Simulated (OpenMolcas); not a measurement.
# C5H12Si (vinyltrimethylsilane), step by step, part 2 of 3

OpenMolcas 26.06.

### Step 5. An energy scan at SC-NEVPT2(2,2)/ANO-RCC-VDZP (DKH2, RICD fitting, pt2 variant SC-NEVPT2) (run 4)

The input, step4.inp:

```
>>> EXPORT MOLCAS_PRINT=2
>>> COPY $CurrDir/step2.RasOrb $Project.RasOrb
>>> ForEach K in (1, 2, 3, 4, 5, 6, 7, 8, 9)
&GATEWAY
COORD = $CurrDir/point$K.xyz
BASIS = ANO-RCC-VDZP
GROUP = NoSym
RICD
&SEWARD
&RASSCF
FILEORB = $Project.RasOrb
SPIN = 1
NACTEL = 2 0 0
INACTIVE = 27
RAS2 = 2
ORBLISTING = Nothing
ORBAPPEAR = Compact
&CASPT2
SC-NEVPT2
FROZEN = 10
>>> EndDo
```

On the command line:

```console
export MOLCAS_MEM=1860
pymolcas step4.inp > step4.log
```

Output:

```text
--- Start Module: gateway ---

                                              &GATEWAY

                       available to each process: 1.9 GB of memory, 1 thread

++    Symmetry information:
      ---------------------

                    Character Table for C1

                             E
                    a        1  x, y, xy, Rz, z, xz, Ry, yz, Rx, I
--

++    Basis set information:
      ----------------------

      Basis set label: C.ANO-RCC...3S2P1D.

      Electronic valence basis set:
      ------------------
      Associated Effective Charge   6.000000 au
      Associated Actual Charge      6.000000 au
      Nuclear Model: Point charge

      Shell  nPrim  nBasis  Cartesian Spherical Contaminant
         s      14       3        X
         p       9       2        X
         d       4       1                 X

      Basis set label: SI.ANO-RCC...4S3P1D.

      Electronic valence basis set:
      ------------------
      Associated Effective Charge  14.000000 au
      Associated Actual Charge     14.000000 au
      Nuclear Model: Point charge

      Shell  nPrim  nBasis  Cartesian Spherical Contaminant
         s      17       4        X
         p      12       3        X
         d       5       1                 X

      Basis set label: C.ANO-RCC...3S2P1D.

      Electronic valence basis set:
      ------------------
      Associated Effective Charge   6.000000 au
      Associated Actual Charge      6.000000 au
      Nuclear Model: Point charge

      Shell  nPrim  nBasis  Cartesian Spherical Contaminant
         s      14       3        X
         p       9       2        X
         d       4       1                 X

      Basis set label: H.ANO-RCC...2S1P.

      Electronic valence basis set:
      ------------------
      Associated Effective Charge   1.000000 au
      Associated Actual Charge      1.000000 au
      Nuclear Model: Point charge

      Shell  nPrim  nBasis  Cartesian Spherical Contaminant
         s       8       2        X
         p       4       1        X
--

++    Molecular structure info:
      -------------------------

                    ************************************************
                    **** Cartesian Coordinates / bohr, angstrom ****
                    ************************************************

     Center  Label                x              y              z                     x              y              z
        1      C1              -4.305184      -1.049155       0.882969             -2.278205      -0.555189       0.467247
        2      C2              -2.673462       0.089046      -0.654040             -1.414735       0.047121      -0.346103
        3      SI3              0.472450       0.185174      -0.210213              0.250010       0.097990      -0.111240
[... 14 lines of this table left out ...]
       18      H18              4.125574      -1.242136      -2.798817              2.183160      -0.657310      -1.481070

                    *************************************************
                    **** InterNuclear Distances / bohr, angstrom ****
                    *************************************************

     Atom centers         bohr        angstrom
    8 H8        1 C1      2.053732        1.086788
    7 H7        1 C1      2.054111        1.086989
    9 H9        2 C2      2.062185        1.091261
   13 H13       5 C5      2.065199        1.092856
   16 H16       6 C6
   10 H10       4 C4      2.065485        1.093008
   12 H12       4 C4
   15 H15       5 C5      2.066148        1.093358
   17 H17       6 C6
   11 H11       4 C4      2.066279        1.093428
   14 H14       5 C5      2.066600        1.093598
   18 H18       6 C6
    2 C2        1 C1      2.514043        1.330374
    3 SI3       2 C2      3.178519        1.682000
   12 H12      11 H11     3.335108        1.764863
[... 5 lines of this table left out ...]
   14 H14      13 H13     3.343219        1.769155
   18 H18      16 H16
   12 H12      10 H10     3.343898        1.769515
    8 H8        7 H7      3.479044        1.841031
    4 C4        3 SI3     3.539111        1.872817
[... 14 lines of this table left out ...]
   15 H15       3 SI3     4.701155        2.487744
   17 H17       3 SI3
   12 H12       3 SI3     4.706255        2.490443
   10 H10       3 SI3     4.706469        2.490556
    8 H8        4 C4      5.027681        2.660534
[... 4 lines of this table left out ...]
    4 C4        2 C2      5.496342        2.908539
--

            Nuclear Potential Energy            306.62111198 au

--- Stop Module: gateway /rc=_RC_ALL_IS_WELL_ ---
--- Module gateway spent 1 second ---

--- Start Module: seward ---

                                              &SEWARD

                       available to each process: 1.9 GB of memory, 1 thread

[... 122 lines left out ...]
                                         RASSCF iterations: Energy and convergence statistics
[... 22 lines left out ...]
      conf/sym  11     Coeff  Weight
[... 24 lines left out ...]
      Final state energy(ies):
[... 100 lines left out ...]
      Spin density orbitals for root   1 are written to the SPDORB.1 file
[... 93 lines left out ...]
      Reference energy:        -486.0173392083
[... 16 lines left out ...]
      Total energy:            -486.8341553037
[... 291 lines left out ...]
      Convergence after 10 iterations
[... 16 lines left out ...]
      Natural orbitals and occupation numbers for root  1
[... 23 lines left out ...]
::    RASSCF root number  1 Total energy:   -486.04083417
[... 108 lines left out ...]
 ###    WARNING: User changed nr of frozen orbitals.                         ###
[... 84 lines left out ...]
      Total energy:            -486.8541537670
[... 15 lines left out ...]
      Reference weight:           0.76972
[... 295 lines left out ...]
      Note: transformation to natural orbitals
[... 12 lines left out ...]
      *                                                    Final results                                                     *
[... 20 lines left out ...]
      Von Neumann Entropy (Root   1) =  0.09041
[... 153 lines left out ...]
      Imaginary shift                            0.00
[... 40 lines left out ...]
      Reference weight:           0.76896
[... 27 lines left out ...]
::    SC-NEVPT2 Root  1     Total energy:   -486.84674484
[... 281 lines left out ...]
      printout of CI-coefficients larger than  0.05 for root  1
[... 12 lines left out ...]
++    Final optimization conditions:
[... 51 lines left out ...]
      Dipole Moment (debye):
[... 136 lines left out ...]
 Compute H0 matrices for state    1
[... 29 lines left out ...]
  FINAL SC-NEVPT2 RESULT:
[... 213 lines left out ...]
      Nuclear repulsion energy =  277.63993500
[... 90 lines left out ...]
      energy=    -485.966718
[... 15 lines left out ...]
      RASSCF energy for state  1                   -485.96671808
[... 107 lines left out ...]
      Natural orbitals for root   1 are written to the RASORB.1 file
[... 92 lines left out ...]
  FINAL PC-NEVPT2 RESULT:
[... 15 lines left out ...]
      Reference energy:        -485.9667180749
[... 279 lines left out ...]
                                         RASSCF iterations: Energy and convergence statistics
[... 22 lines left out ...]
      conf/sym  11     Coeff  Weight
[... 24 lines left out ...]
      Final state energy(ies):
[... 98 lines left out ...]
      Spin density orbitals for root   1 are written to the SPDORB.1 file
[... 93 lines left out ...]
      Reference energy:        -485.9274778349
[... 16 lines left out ...]
      Total energy:            -486.7292226253
[... 286 lines left out ...]
      Convergence after 12 iterations
[... 16 lines left out ...]
      Natural orbitals and occupation numbers for root  1
[... 23 lines left out ...]
::    RASSCF root number  1 Total energy:   -485.90410324
[... 107 lines left out ...]
 ###    WARNING: User changed nr of frozen orbitals.                         ###
[... 84 lines left out ...]
      Total energy:            -486.7011348884
[... 15 lines left out ...]
      Reference weight:           0.76849
[... 292 lines left out ...]
      Note: transformation to natural orbitals
[... 12 lines left out ...]
      *                                                    Final results                                                     *
[... 20 lines left out ...]
      Von Neumann Entropy (Root   1) =  0.96910
[... 152 lines left out ...]
      Imaginary shift                            0.00
[... 40 lines left out ...]
      Reference weight:           0.76936
[... 27 lines left out ...]
::    SC-NEVPT2 Root  1     Total energy:   -486.68948822
[... 281 lines left out ...]
      printout of CI-coefficients larger than  0.05 for root  1
[... 12 lines left out ...]
++    Final optimization conditions:
[... 51 lines left out ...]
      Dipole Moment (debye):
[... 11 lines left out ...]
      LoProp population analysis for root number:  1
      -----------------------------------------------

++    LoProp analysis:
      ----------------

++    Static properties:
      ------------------

      LoProp Charges per center

                   C1       C2       SI3      C4       C5       C6       H7       H8       H9       H10
      Nuclear      6.0000   6.0000  14.0000   6.0000   6.0000   6.0000   1.0000   1.0000   1.0000   1.0000
      Electronic  -6.2390  -6.1058 -13.2588  -6.5533  -6.5529  -6.5529  -0.8847  -0.8888  -0.8821  -0.8951

      Total       -0.2390  -0.1058   0.7412  -0.5533  -0.5529  -0.5529   0.1153   0.1112   0.1179   0.1049

                   H11      H12      H13      H14      H15      H16      H17      H18
      Nuclear      1.0000   1.0000   1.0000   1.0000   1.0000   1.0000   1.0000   1.0000
      Electronic  -0.9028  -0.8951  -0.8959  -0.9030  -0.8955  -0.8959  -0.8955  -0.9030

      Total        0.0972   0.1049   0.1041   0.0970   0.1045   0.1041   0.1045   0.0970
--

      Natural Bond Order analysis for root number:  1

++    Natural Bond Order analysis
      ---------------------------
      Based on LoProp computed density
      -------------------------------------------------------------------------------------
      Atom A       Atom B       Bond Order
      -------------------------------------------------------------------------------------
      NBO located      0.998 non-bonded electrons on atom C1
      NBO located      0.998 non-bonded electrons on atom C2
      NBO located      0.997 non-bonded electrons on atom SI3
      NBO located      1.000 non-bonded electrons on atom SI3
      NBO located      1.000 non-bonded electrons on atom SI3
      NBO located      0.999 non-bonded electrons on atom SI3
      NBO located      0.999 non-bonded electrons on atom SI3
      NBO located      0.998 non-bonded electrons on atom C4
      NBO located      0.998 non-bonded electrons on atom C5
      NBO located      0.998 non-bonded electrons on atom C6
      The remaining   24.297 electrons are to be considered as diffuse
--

--

      Average orbitals are written to the RASORB file
      Natural orbitals for root   1 are written to the RASORB.1 file
      Spin density orbitals for root   1 are written to the SPDORB.1 file

--- Stop Module: rasscf /rc=_RC_ALL_IS_WELL_ ---
--- Module rasscf spent 15 seconds ---

--- Start Module: caspt2 ---

                                              &CASPT2

                       available to each process: 1.9 GB of memory, 1 thread

 ###############################################################################
 ###    WARNING: User changed nr of frozen orbitals.                         ###
 ###############################################################################

++    Wave function specifications:
      -----------------------------

      Number of closed shell electrons          34
      Number of electrons in active shells       2
      Max number of holes in RAS1 space          0
      Max number of electrons in RAS3 space      0
      Number of inactive orbitals               17
      Number of active orbitals                  2
      Number of secondary orbitals             119
      Spin quantum number                      0.0
      State symmetry                             1
      Number of CSFs                             3
      Number of CASSCF root(s) available         1
      NEVPT2 state passed to geometry opt.       1
      A file JOBMIX will be created
      This is a CASSCF or RASSCF reference function
--

++    Orbital specifications:
      -----------------------

      Symmetry species                           1
                                                 a
      Frozen orbitals                           10
      Inactive orbitals                         17
      Active orbitals                            2
      Secondary orbitals                       119
      Deleted orbitals                           0
      Number of basis functions                148
--

++    NEVPT2 specifications:
      ----------------------

      Type of calculation                        SS-NEVPT2
      Internal contraction for energies          partially and strongly contracted
                                                 (PC-NEVPT2 and SC-NEVPT2)
      Denominator threshold for SC-NEVPT2        1.00E-09
      Fock operator                              state-specific
      0th-order Hamiltonian                      DYALL
      IPEA shift                                 0.00
      Real shift                                 0.00
      Imaginary shift                            0.00
      The input orbitals will be transformed to quasi-canonical
--

--------------------------------------------------------------------------------
 Estimated memory requirements:
  POLY3 :                   250070
  RHS:                     2511016
  SIGMA :                  2434840
  PRPCTL:                        0
 Available workspace:    232472436

++ NEVPT2 computation for group   1

********************************************************************************
 Multi-State initialization phase begins for group   1
--------------------------------------------------------------------------------
********************************************************************************
 Compute H0 matrices for state    1
--------------------------------------------------------------------------------
--------------------------------------------------------------------------------
 H0 matrices have been computed.

********************************************************************************
  NEVPT2 EQUATION SOLUTION
--------------------------------------------------------------------------------

  Total nr of NEVPT2 parameters:
   Before reduction:     2643840
   After  reduction:     2613189

 Variance of |WF0>:       2.4377061286
-----------------------------------------------------------------------------------------------------------------------------

  FINAL PC-NEVPT2 RESULT:

      Reference energy:        -485.8942264603
      E2 (Non-variational):      -0.7929124541
      E2 (Variational):          -0.7929124541
      Total energy:            -486.6871389144
      Residual norm:              0.0000000000
      Reference weight:           0.76969

      Contributions to the PC-NEVPT2 correlation energy
      Active & Virtual Only:         -0.0000180513
      One Inactive Excited:          -0.0583816369
      Two Inactive Excited:          -0.7345127660

  FINAL SC-NEVPT2 RESULT:

      Reference energy:        -485.8942264603
      E2 (Non-variational):      -0.7929033627
      E2 (Variational):          -0.7929033627
      Total energy:            -486.6871298230
      Residual norm:              0.0000000000
      Reference weight:           0.76971

      Contributions to the SC-NEVPT2 correlation energy
      Active & Virtual only:         -0.0000181368
      One Inactive Excited:          -0.0583725690
      Two Inactive Excited:          -0.7345126569

   (Skip denominator check etc. with SC-NEVPT2 wavefunction)

   (Skipping property calculation,
    use PROP keyword to activate)
--

  Total SC-NEVPT2 energies:
::    SC-NEVPT2 Root  1     Total energy:   -486.68712982

  A NEW JOBIPH FILE NAMED 'JOBMIX' IS PREPARED.
********************************************************************************
--- Stop Module: caspt2 /rc=_RC_ALL_IS_WELL_ ---
--- Module caspt2 spent 3 seconds ---

>>> END FOREACH

.##################.
.# Happy landing! #.
.##################.

    Timing: Wall=299.58 User=283.80 System=14.41
```

Wall time 5 min (1 thread of AMD EPYC 7R43 (Zen 3), shared host); peak memory 0.19 GiB.

The scan, from its lowest point:

```tsv
Si3–C2 (Å)	energy (kJ/mol)
1.682	52.3
1.869	0.0
2.056	19.2
2.336	97.3
2.710	214.0
3.178	327.8
3.738	401.9
4.486	432.1
5.608	438.3
```

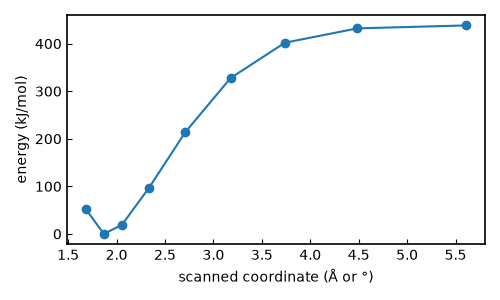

Energy along the scan.

(Part 2 of 3 ends here.)
